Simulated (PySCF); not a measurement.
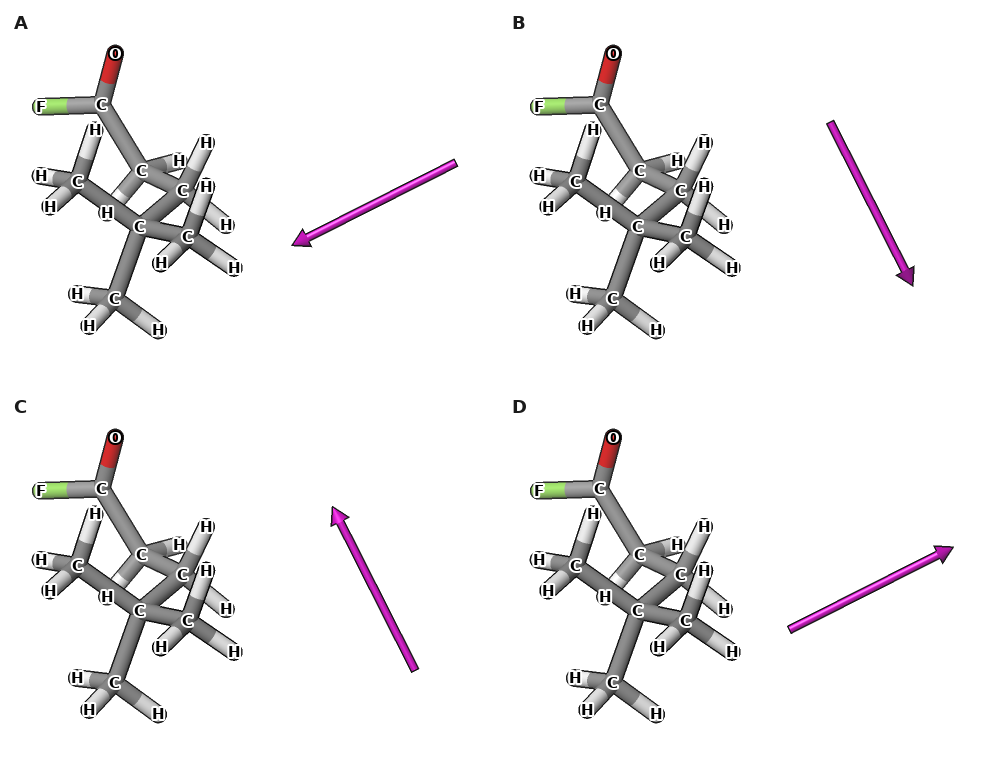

The same molecule four times, each with an arrow. Computed geometry: GFN2-xTB optimisation. No frequency run is at hand to confirm it as a minimum. Level of theory: PBE0/pcSseg-1, gas phase (PySCF 2.14.0).

Which arrow points along the dipole moment, from the negative to the positive end?

B. The dipole moment is 3.05 D.

The PBE0/pcSseg-1 NMR shielding run behind this (22 atoms in its input) needed 54 s on one thread of Arm Neoverse V1, with a peak memory of 1 GiB. The host was shared with other jobs.
